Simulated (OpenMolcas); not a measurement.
# S2F2 (SMILES FSSF): HF/3-21G (Cholesky decomposition)

What is the vertical electron affinity of S2F2 at HF/3-21G (Cholesky decomposition)? 

Program for the calculation: OpenMolcas 26.06.

## (1) The system as given

The species is S2F2 (4 atoms), meant as a singlet with charge 0. SMILES: `FSSF`. The shape is that of a GFN2-xTB optimisation.

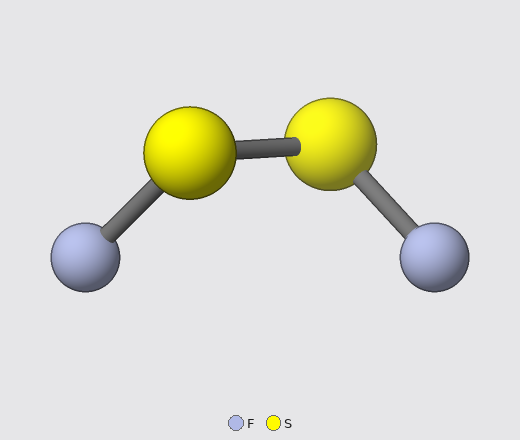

The structure, seen from a chosen angle (fluorine light blue, sulfur yellow).

## (2) A single-point energy at HF/3-21G (Cholesky decomposition)

job.input reads:

```
&GATEWAY
 BASLIB = $CurrDir
 COORD
 4
 bohr
 F     -3.41537761    -0.41893338    -1.18648344
 S     -0.86766775     1.52215550    -1.17854659
 S      1.99475710    -0.57358857    -0.41158235
 F      2.28826936    -0.52961464     2.77661239
 BASIS = 3-21G
 GROUP = NoSym

&SEWARD
 LOW

&SCF
 PRORBITALS = 1 1
```

The basis set 3-21G is read from a file made from the Basis Set Exchange's data (not shown).

Command:

```bash
$ export MOLCAS_MEM=1860
$ pymolcas job.input > job.log
```

Standard output:

```text
--- Start Module: gateway ---
[...]
--- Stop Module: gateway /rc=_RC_ALL_IS_WELL_ ---
--- Start Module: seward ---
[...]
      Basis functions           44
--- Stop Module: seward /rc=_RC_ALL_IS_WELL_ ---
--- Start Module: scf ---
[...]
       Convergence after  13 Iterations
[...]
::    Total SCF energy                               -988.7959911805
[...]
      Total spin, S                                     0.0000000000
[...]
      Total electronic charge=   50.000000
      Total            charge=   -0.000000
[...]
      Dipole Moment (debye):
      Origin of the operator (angstrom)=    0.0759    0.0639   -0.1071
                   X=  1.0560E+00               Y=  8.8401E-01               Z= -1.4885E+00           Total=  2.0279E+00
      Quadrupole Moment (debye*angstrom):
[...]
--- Stop Module: scf /rc=_RC_ALL_IS_WELL_ ---
[...]
```

Wall time 1.6 s (1 thread of Arm Neoverse V2, shared host); peak memory 0.088 GiB.

## (3) The doublet anion

job.input reads:

```
* F2S2 Hartree-Fock
&GATEWAY
BasLib=$CurrDir
Coord
4
bohr
F     -3.41537761    -0.41893338    -1.18648344
S     -0.86766775     1.52215550    -1.17854659
S      1.99475710    -0.57358857    -0.41158235
F      2.28826936    -0.52961464     2.77661239
Basis=3-21G
Group=NoSym
&SEWARD
Low
&SCF
UHF
Charge=-1
Spin=2
PrOrbitals=1 1
```

The basis set 3-21G is read from a file made from the Basis Set Exchange's data (not shown).

Command:

```bash
$ export MOLCAS_MEM=1860
$ pymolcas job.input > job.log
```

Standard output:

```text
--- Start Module: gateway ---
[...]
--- Stop Module: gateway /rc=_RC_ALL_IS_WELL_ ---
--- Start Module: seward ---
[...]
      Basis functions           44
--- Stop Module: seward /rc=_RC_ALL_IS_WELL_ ---
--- Start Module: scf ---
[...]
       Convergence after  33 Iterations
[...]
::    Total SCF energy                               -988.7364531616
[...]
      Total spin, S                                     0.5351199387
[...]
      Total electronic charge=   51.000000
      Total            charge=   -1.000000
[...]
      Dipole Moment (debye):
      Origin of the operator (angstrom)=    0.0759    0.0639   -0.1071
                   X=  7.7891E-01               Y=  6.6757E-01               Z= -1.1156E+00           Total=  1.5155E+00
      Center of Charge (angstrom)
[...]
--- Stop Module: scf /rc=_RC_ALL_IS_WELL_ ---
[...]
```

Run time: 3 s. Hardware: 1 thread of Arm Neoverse V2, shared host; peak memory 0.088 GiB.

## (4) Summary of results

Level: HF/3-21G (Cholesky decomposition).

| quantity | value |
| --- | --- |
| singlet S2F2: total energy | -988.79599 Eh |
| singlet S2F2: dipole moment | 2.03 D |
| singlet S2F2: HOMO energy | -11.94 eV |
| singlet S2F2: LUMO energy | 2.45 eV |
| singlet S2F2: HOMO–LUMO gap | 14.39 eV |
| doublet anion: total energy | -988.73645 Eh |
| doublet anion: HOMO energy (highest over α and β) | 0.78 eV |
| doublet anion: LUMO energy (lowest over α and β) | 8.55 eV |
| doublet anion: ⟨S²⟩ | 0.821 |
| vertical electron affinity (to the doublet anion) | -1.620 eV |

**Reading.** The anion lies 1.62 eV (156 kJ/mol) above the neutral: the electron isn't bound at this level, and such a value depends on the basis. Without diffuse functions anions come out too high. Hartree–Fock misses the correlation that binds many anions. The HOMO (doublet anion) lies at positive energy, 0.78 eV: the electron is unbound at this level or held by a compact basis; values depend on the basis.
